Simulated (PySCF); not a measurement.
# C8H12OSi (SMILES CO[SiH2]c1ccc(C)cc1): what the fields show

```xyz
22

C     4.1720    0.8734    0.4335
O     2.8183    0.5996    0.2601
Si    2.1204   -0.8525    0.0678
C     0.2955   -0.4393   -0.0568
C    -0.6223   -1.4698   -0.2318
C    -1.9771   -1.2180   -0.3157
C    -2.4635    0.0821   -0.2271
C    -3.9368    0.3473   -0.2988
C    -1.5532    1.1158   -0.0564
C    -0.1970    0.8581    0.0270
H     4.5213    0.4949    1.3972
H     4.3080    1.9553    0.4033
H     4.7711    0.4138   -0.3561
H     2.4024   -1.7357    1.2103
H     2.6225   -1.5180   -1.1434
H    -0.2625   -2.4863   -0.3028
H    -2.6714   -2.0363   -0.4502
H    -4.1354    1.4077   -0.4330
H    -4.3869   -0.2029   -1.1233
H    -4.4215    0.0216    0.6221
H    -1.9115    2.1341    0.0128
H     0.4972    1.6744    0.1595
```

Geometry: GFN2-xTB.

These are results of PBE0/pcSseg-1, SCF density, gas phase, non-relativistic (PySCF 2.14.0), not measurements.

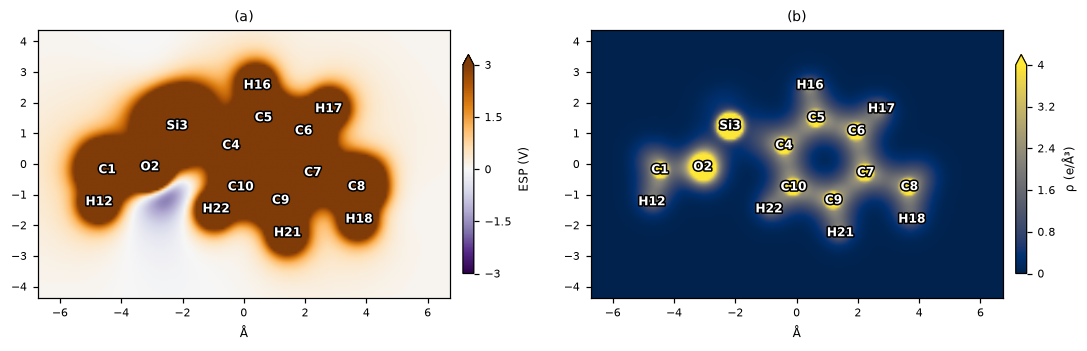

Figure 1. (a) electrostatic potential; (b) total electron density on the plane of atoms C7, C9 and C10.

**Read the bonding off the picture.**

- The plane passes through C, O, Si and H nuclei.
- C–C (1.38 Å): the density is about 2.1 e/Å³ at the midpoint.
- C–O (1.39 Å): the density is about 2.1 e/Å³ at the midpoint, with its minimum of 1.8 e/Å³ about 0.5 Å from C.
- Si–O (1.62 Å): ρ is about 1.2 e/Å³ halfway.
- C–Si (1.88 Å): the density is about 0.97 e/Å³ at the midpoint.
- C–H (1.08 Å): the density is about 2.1 e/Å³ at the midpoint.
- In this plane, outside the dense part of the molecule, the potential is most negative (−1.6 V) near O2.

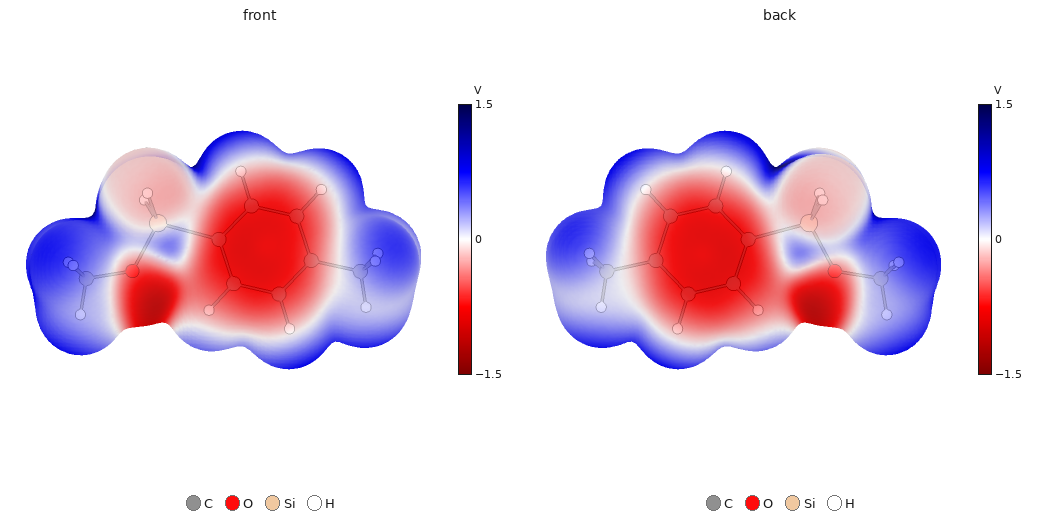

Figure 2. The molecular electrostatic potential painted on the density surface at 0.002 e/bohr³, seen from the front and from behind; the colour scale runs from red (negative) to blue (positive).

**Describe the electrostatic potential map.**

The most negative region (about −1.1 V, or −25 kcal/mol for a unit charge) lies over O2, the most positive (about +1.3 V, or +30 kcal/mol for a unit charge) over Si3. O2 is a likely acceptor of a hydrogen bond.

**How polar is the molecule by this calculation?**

Its dipole moment is 0.25 D.

Timing: the PBE0/pcSseg-1 NMR shielding run behind this (22 atoms in its input) needed 2 min on one thread of Arm Neoverse N1, with a peak memory of 1.2 GiB. The host was shared with other jobs, which can slow a run.
